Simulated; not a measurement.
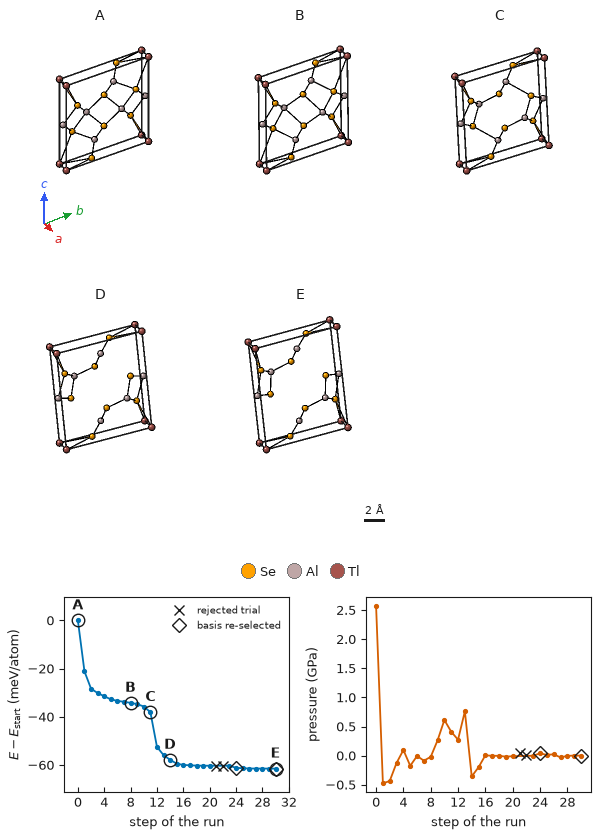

Frames of a relaxation of a crystal of Al₅TlSe₈ (a generated structure, set up in C2/m), marked on the history of the run. The picture is a ball-and-stick view of the cell of the calculation, seen slightly off an axis.

The start is a swapped structure.

Theory: DFT, PAW plane waves, r2SCAN. Settings: plane-wave cutoff 500 eV; k-point mesh 6 × 6 × 2; occupations gaussian; smearing width 0.0438 eV; no spin polarisation; cell and atoms relaxed; at most 80 steps.

Question: Describe the path.

Answer: The largest moves relative to the cell, 1.72 Å, are those of Al atoms. By element the largest moves are Al 1.72 Å, Se 1.27 Å. Tl stays in place. Cell: a 3.617 → 3.665 Å (+1.3 %), b 9.580 → 9.367 Å (−2.2 %), c 8.997 → 10.836 Å (+20.4 %), α 75.6° → 86.1°, γ 100.9° → 101.3°. Volume +22.9 %. Some distances before and after: Al–Se 2.633 → 5.201 Å, Al–Se 2.554 → 4.254 Å, Se–Tl 3.655 → 5.273 Å, Al–Se 2.567 → 2.373 Å. Bonds break: Al–Se (2.55 → 4.25 Å), Al–Se (2.63 → 5.20 Å). Bond angles that change, for instance: Se–Al–Se 169.9° → 117.1°, Se–Al–Se 177.4° → 153.1°, Se–Al–Se 94.8° → 115.8°. The space group stays C2/m (No. 12). Over 26 accepted moves (30 points after the start) the energy falls by 61.5 meV per atom. The largest force component goes from 1.3 to 0.0063 eV/Å. Pressure: 2.58 GPa at the start and 0.00 GPa at the end. The line search rejected the trial steps at points 21, 22 of the run. At 2 points the geometry stayed and the basis and grid were re-selected for the new cell (energy shift of 0.9 meV per atom at most each time). The run took 33 min on 2 threads of Arm Neoverse V2, on a shared host, peak memory 1.8 GiB. From step 0 to 8: Al atoms move most (0.43 Å), volume +5.7 %, energy −34.2 meV per atom. From step 8 to 11: Al atoms move most (0.54 Å), volume +4.0 %, energy −3.8 meV per atom. From step 11 to 14: Se atoms move most (0.44 Å), volume +11.2 %, energy −19.8 meV per atom. From step 14 to 30: Se atoms move most (0.25 Å), volume +0.6 %, energy −3.6 meV per atom.
